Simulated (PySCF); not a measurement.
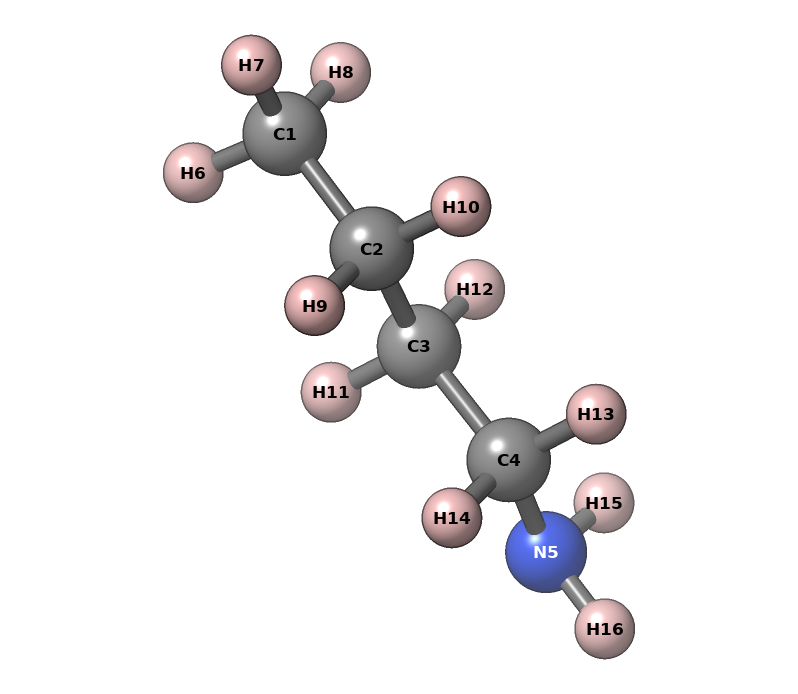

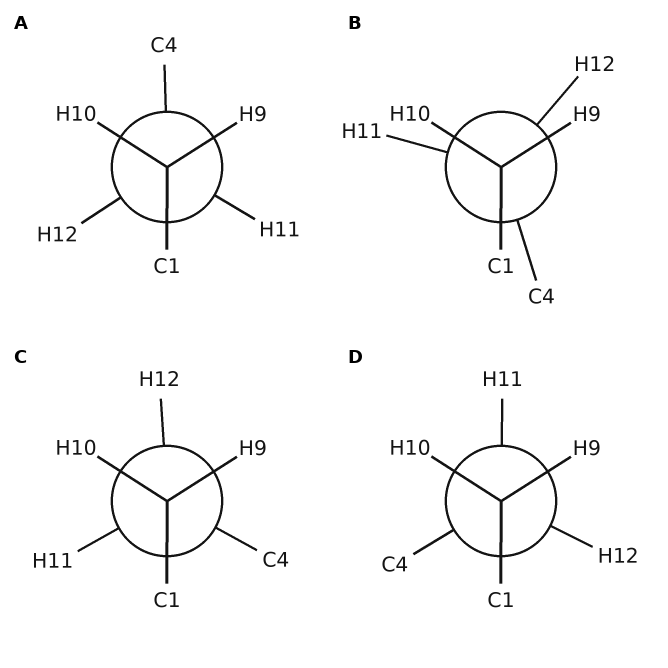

Atoms fade into the background with distance from the viewer. Bonds that would overlap in a projection are set slightly apart. The computed structure is the end point of a PBE0-D3(BJ)/def2-SVP optimisation. No frequency run is at hand to confirm it as a minimum.

Which Newman projection shows the view along C2–C3, with C2 in front?

A. The torsion angle C1–C2–C3–C4 is 179°, antiperiplanar (anti).

Timing: the PBE0-D3(BJ)/def2-SVP geometry optimisation behind this (16 atoms in its input) took 21 s on one thread (processor not recorded).
